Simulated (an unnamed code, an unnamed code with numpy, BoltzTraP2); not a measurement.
# Cs3TeCl (invented, antiperovskite type): Seebeck coefficient, 600 K against p-type doping, fitted and tested on a withheld row

System: Cs3TeCl (invented, antiperovskite type), 1 Cl, 1 Te and 3 Cs in the cell, space group Pm-3m. Cell as run: a = 7.153, b = 7.153, c = 7.153 Å, angles 90.0, 90.0, 90.0°, 5 atoms. From the study “Band extrema and thermoelectric coefficients of Cs3TeCl (invented, antiperovskite type)”.

Method: DFT PBEsol, scalar-relativistic, plane waves, PAW (unnamed code). Settings shared by all rows: cutoff 420 eV. The valence top is 3-fold degenerate, so holes have several branches whose masses depend on direction. Spin–orbit coupling, left out here, would split a branch off, which lowers the hole density of states and the p-type Seebeck coefficient. Semilocal functionals usually give gaps that are too small, and light masses that are too light along with them. Spin–orbit coupling is left out, which can shift and split bands of the heavier elements. The structure was built on a prototype and is not known to exist; its stability against other structures was not tested.

Boltzmann transport in rigid bands with a constant relaxation time, without phonon drag. Mean of the diagonal.

The table, with one value held back:

| p-type doping (cm⁻³) | Seebeck coefficient, 600 K (μV/K) |
| --- | --- |
| 1.000e17 | 945.1 |
| 1.000e18 | 746.7 |
| 3.000e18 | 652.1 |
| 1.000e19 | 548.4 |
| 3.000e19 | 454.0 |
| 1.000e20 | 351.0 |
| 3.000e20 | ? |
| 1.000e21 | 159.7 |

Choose a law, fit it, and give the withheld Seebeck coefficient, 600 K (p-type doping = 3.000e20 cm⁻³).

**Law.** For a non-degenerate semiconductor the Seebeck coefficient moves by (k/e) ln 10 = 198 μV/K for each decade of carriers, a straight line in log10 n. Only rows with |S| over 200 μV/K (a picked bound, near the onset of degeneracy) and past any maximum of |S| are used. In symbols, S = c0 + c1 log10 n, with Seebeck coefficient, 600 K in μV/K.

**Fit.** Least squares on 6 rows: the means are 18.659 for log10 n and 616.217 for the value; the sums about the means are Sxx = 5.80337 and Sxy = -1149.61. So c1 = Sxy/Sxx = -198.094 and c0 = 616.217 − c1 × 18.659 = 4312.45.

| p-type doping (cm⁻³) | log10 n | computed | fit | computed − fit |
| --- | --- | --- | --- | --- |
| 1.000e17 | 17 | 945.1 | 944.85 | 0.25 |
| 1.000e18 | 18 | 746.7 | 746.76 | -0.06 |
| 3.000e18 | 18.477 | 652.1 | 652.27 | -0.17 |
| 1.000e19 | 19 | 548.4 | 548.66 | -0.26 |
| 3.000e19 | 19.477 | 454.0 | 454.17 | -0.17 |
| 1.000e20 | 20 | 351.0 | 350.57 | 0.43 |

The slope is -198 μV/K a decade, 100 % of the non-degenerate 198.

**Prediction.** At p-type doping = 3.000e20 cm⁻³, log10 n = 20.477, so the law predicts 256.08 μV/K. The computed value is 258.5 μV/K, 2.42 above the prediction (0.9 % of it). The row lies beyond the fitted rows, so this is an extrapolation. The miss is 9.7 times the rms residual of the fit, 0.25.

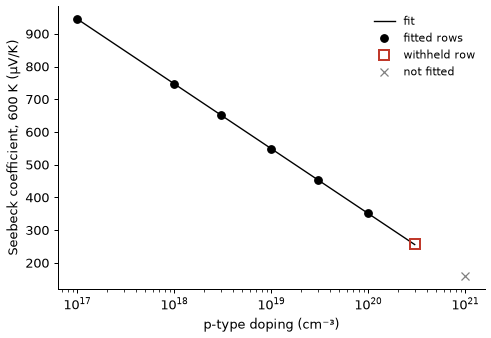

The rows, the fitted law and the withheld row.

Wall times in the study that this comes from, which may hold more runs than are used here (unnamed code, PBEsol, Cs3TeCl, 5 atoms, k-mesh 4×4×4, cutoff 420 eV), all on 4 threads of Intel Xeon Platinum 8559C (Emerald Rapids), shared host:

| run | dense mesh | runs | wall time |
| --- | --- | --- | --- |
| SCF | – | 1 | 1.8 s |
| cell relaxation | – | 3 | 2.9 to 12 s each |
| SCF, dense-mesh levels and bands, from a saved state | 8×8×8 | 1 | 5.1 s |
| SCF and states at listed k-points, from a saved state | – | 1 | 8 s |

[Hosts, paths, dates, database ids (printed as entryN), source tags and the programs' standing remarks are cut or masked in the printed files.]
